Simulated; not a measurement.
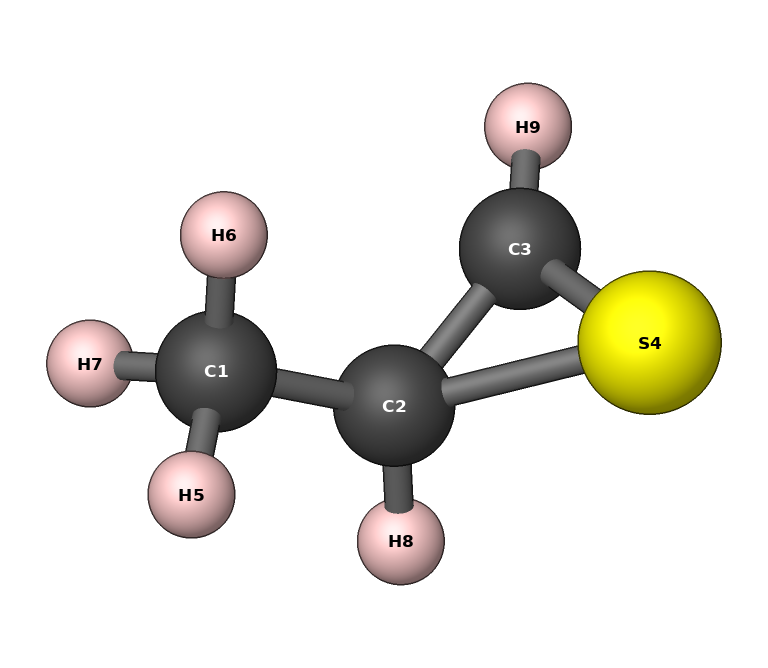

The questions are on Mulliken charges. State: charge +1, singlet. Computed geometry: PBE0-D4/def2-TZVP optimisation. No frequency run is at hand to confirm it as a minimum. Properties computed with RKS PBE0-D4/def2-TZVP.

### Which atom carries the highest charge (most positive or least negative)?

S4 (0.32 e).

### And the lowest?

C1 (−0.35 e).

List the Mulliken charges.

```json
{"atom": "C1", "value (e)": "−0.35"}
{"atom": "C2", "value (e)": "−0.06"}
{"atom": "C3", "value (e)": "0.07"}
{"atom": "S4", "value (e)": "0.32"}
{"atom": "H5", "value (e)": "0.19"}
{"atom": "H6", "value (e)": "0.17"}
{"atom": "H7", "value (e)": "0.19"}
{"atom": "H8", "value (e)": "0.22"}
{"atom": "H9", "value (e)": "0.26"}
```

Mulliken values depend strongly on the basis set and can even reverse the polarity of a bond.

Run time: the PBE0-D4/def2-TZVP run behind this (9 atoms in its input) took 22 s of wall time on 2 threads of Intel Xeon 6975P-C. Launch command: `dft run in.yaml --threads 2 --pin off --events-out ev --progress --plain --max-ram 4352MiB`. The host was shared, and the program was a development build.
